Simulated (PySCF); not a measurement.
# UCCSDT/STO-6G run of CH2S− (SMILES [CH2][S-])

What is the vertical doublet–quartet gap of CH2S− at UCCSDT/STO-6G? 

Program for the calculation: PySCF 2.14.0.

11 further runs of the same task are left out: 2 that didn't finish, 9 set aside as unsound or not needed.

## 1. The structure to begin with

CH2S−: 4 atoms, total charge -1, spin state doublet. As SMILES, `[CH2][S-]`. The shape is that of a GFN2-xTB optimisation.

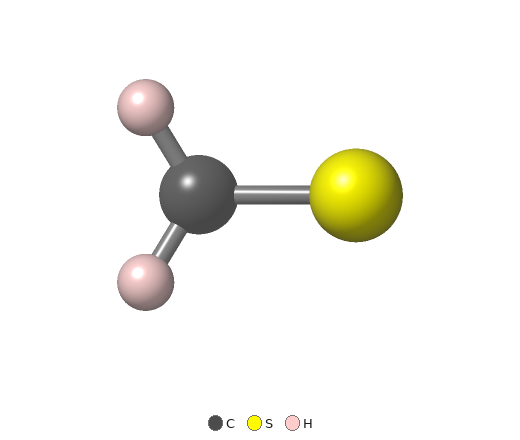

Viewed from a chosen angle; carbon dark grey, sulfur yellow, hydrogen pink.

## 2. The energy at UCCSDT/STO-6G

run.py

```python
from pyscf import gto, scf, cc

molecule = gto.M(
    atom='''
C      0.228317    -0.349637     0.079142
S     -0.663710     2.388576     1.508814
H     -1.202111    -1.805917    -0.173439
H      1.637523    -0.233022    -1.414517
''',
    max_memory=1860,
    unit='bohr',
    charge=-1,
    basis='sto-6g',
    verbose=3,
    spin=1,
)

myscf = scf.UHF(molecule)
myscf.conv_tol = 1e-10
myscf.kernel()
if not myscf.converged:
    myscf = myscf.newton().run(myscf.mo_coeff, myscf.mo_occ)

mycc = cc.CCSDT(myscf, frozen=6)
mycc.kernel()
e_tot = mycc.e_tot
print('E = %.10f Eh' % e_tot)
```

Command:

```
$ OMP_NUM_THREADS=1 python run.py
```

Standard output:

```text
converged SCF energy = -434.859286184325  <S^2> = 0.75768916  2S+1 = 2.0076744
_make_eris_incore_UCCSDT

WARN: A large `blksize_v_aaa` is being used, which may cause large memory consumption
      for storing contraction intermediates. If memory is sufficient, consider using
      `pyscf.cc.uccsdt_highm.UCCSDT` instead.

WARN: A large `blksize_v_aab` is being used, which may cause large memory consumption
      for storing contraction intermediates. If memory is sufficient, consider using
      `pyscf.cc.uccsdt_highm.UCCSDT` instead.

UCCSDT converged
E(UCCSDT) = -434.9412928278146   E_corr = -0.08200664348946615
E_corr(same-spin) = -0.0116822350896598
E_corr(oppo-spin) = -0.0703244083998064
E = -434.9412928278 Eh
```

Run time: 1.2 s. Hardware: 1 thread of Arm Neoverse V1, shared host; peak memory 0.1 GiB.

## 3. The quartet

run.py

```python
from pyscf import gto, cc

mol = gto.M(
    atom=[
    ('C', (0.120820, -0.185020, 0.041880)),
    ('S', (-0.351220, 1.263980, 0.798430)),
    ('H', (-0.636130, -0.955650, -0.091780)),
    ('H', (0.866540, -0.123310, -0.748530)),
],
    max_memory=1860,
    basis='sto-6g',
    spin=3,
    verbose=3,
    charge=-1,
)

calc0 = mol.UHF()
calc0.conv_tol = 1e-10
calc0.kernel()
if not calc0.converged:
    calc0 = calc0.newton().run(calc0.mo_coeff, calc0.mo_occ)

mycc = cc.CCSDT(calc0, frozen=6)
mycc.kernel()
etot = mycc.e_tot
print('E = %.10f Eh' % etot)
```

Command:

```
$ OMP_NUM_THREADS=1 python run.py
```

Standard output:

```text
WARN: HOMO 0.384703095633935 >= LUMO -0.199406700009356

converged SCF energy = -434.542495947084  <S^2> = 3.7539644  2S+1 = 4.0019817
_make_eris_incore_UCCSDT

WARN: A large `blksize_v_aaa` is being used, which may cause large memory consumption
      for storing contraction intermediates. If memory is sufficient, consider using
      `pyscf.cc.uccsdt_highm.UCCSDT` instead.

WARN: A large `blksize_v_aab` is being used, which may cause large memory consumption
      for storing contraction intermediates. If memory is sufficient, consider using
      `pyscf.cc.uccsdt_highm.UCCSDT` instead.

UCCSDT converged
E(UCCSDT) = -434.5932652916052   E_corr = -0.0507693445213372
E_corr(same-spin) = -0.00698503025061449
E_corr(oppo-spin) = -0.0437843142707227
E = -434.5932652916 Eh
```

Run time: 1.3 s. Hardware: 1 thread of Arm Neoverse V1, shared host; peak memory 0.12 GiB.

## 4. Results

Level: UCCSDT/STO-6G, 6 core orbitals frozen.

| quantity | value |
| --- | --- |
| doublet: total energy | -434.94129 Eh |
| doublet: HOMO energy (Hartree–Fock orbitals) (highest over α and β) | 4.27 eV |
| doublet: LUMO energy (Hartree–Fock orbitals) (lowest over α and β) | 16.90 eV |
| doublet: correlation energy (6 core orbitals frozen) | -82.0 mEh |
| doublet: ⟨S²⟩ of the reference determinant | 0.758 |
| doublet: T1 diagnostic | 0.018 |
| quartet: total energy | -434.59327 Eh |
| quartet: HOMO energy (Hartree–Fock orbitals) (highest over α and β) | 12.85 eV |
| quartet: LUMO energy (Hartree–Fock orbitals) (lowest over α and β) | 16.68 eV |
| quartet: correlation energy (6 core orbitals frozen) | -50.8 mEh |
| quartet: ⟨S²⟩ of the reference determinant | 3.754 |
| quartet: T1 diagnostic | 0.012 |
| vertical energy of the quartet above the doublet | 9.470 eV |

At this shape the quartet lies 9.47 eV (914 kJ/mol) above the doublet. For an anion a state so high probably lies above electron detachment. In a minimal basis such a difference can be off by several eV, whatever the method. The HOMO (doublet) lies at positive energy, 4.27 eV: the electron is unbound at this level or held by a compact basis; values depend on the basis. The HOMO (quartet) lies at positive energy, 12.85 eV: the electron is unbound at this level or held by a compact basis; values depend on the basis.
